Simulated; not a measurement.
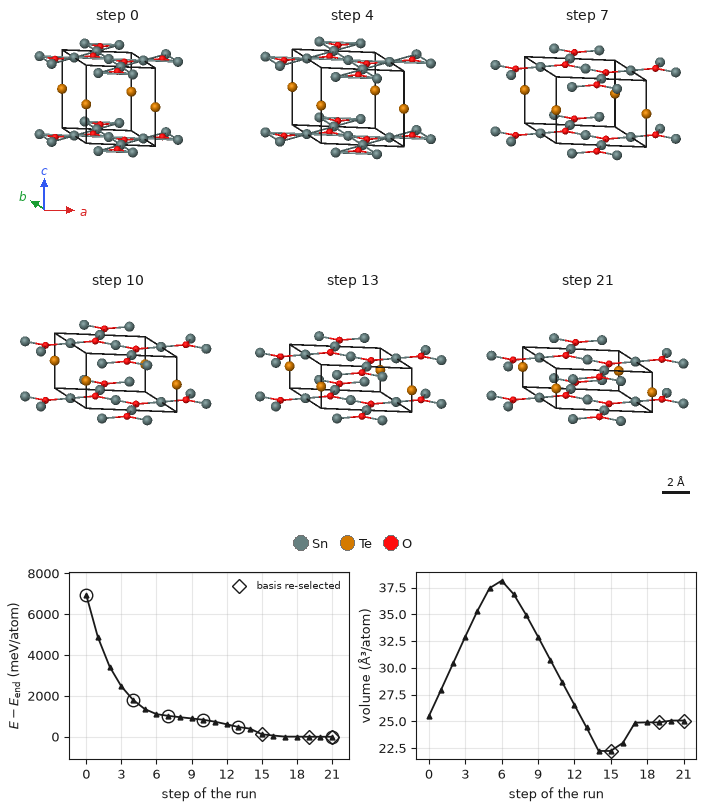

Frames of a relaxation of solid Sn3TeO2 (a generated structure, set up in P6/mmm) (coarse preliminary run), marked on the history of the run. The picture is a ball-and-stick view of the cell of the calculation, seen slightly off an axis.

These are results of an electronic-structure code, DFT PBE, scalar-relativistic, plane waves, PAW, not measurements. (plane-wave cutoff 420 eV; k-point mesh 6 × 6 × 4; occupations gaussian; smearing width 0.1 eV; no spin polarisation; cell and atoms relaxed; force threshold 0.04 eV/Å; at most 70 steps)

**What happens along the run?**

No atom moves by more than 0.005 Å relative to the cell. Cell: a = b 5.367 → 7.442 Å (+38.7 %), c 6.132 → 3.137 Å (−48.8 %). Volume −1.6 %. Some distances before and after: Te–Te 6.132 → 3.137 Å, Sn–Sn 2.683 → 3.721 Å, O–Sn 1.549 → 2.148 Å. The space group stays P6/mmm (No. 191). Over 18 accepted moves (21 points after the start) the energy falls by 6952 meV per atom. All forces vanish by symmetry, so only the cell relaxes. Pressure: 103.96 GPa at the start and 0.04 GPa at the end. The SCF was repeated 3 times at an unchanged geometry on a basis and grid sized afresh for the cell, which shifted the energy by 275 meV per atom at most. From step 0 to 4: volume +38.5 %, energy −5142 meV per atom. From step 4 to 7: volume +4.4 %, energy −784 meV per atom. From step 7 to 10: volume −16.5 %, energy −193 meV per atom. From step 10 to 13: volume −20.6 %, energy −355 meV per atom. From step 13 to 21: volume +2.6 %, energy −478 meV per atom.

Limits of the set-up: layers or molecules are held without a dispersion correction, so their spacing is unreliable.

The PBE cell relaxation behind this (6 atoms in its input) needed 3.4 min of wall time on one thread of Arm Neoverse V2, with a peak memory of 0.46 GiB. Command: `dft run input.yaml --threads 1 --pin off --max-ram 2560MiB --backend cpu --events-out ev --progress --plain --runs-dir out`. The host was shared, and the program was a development build.
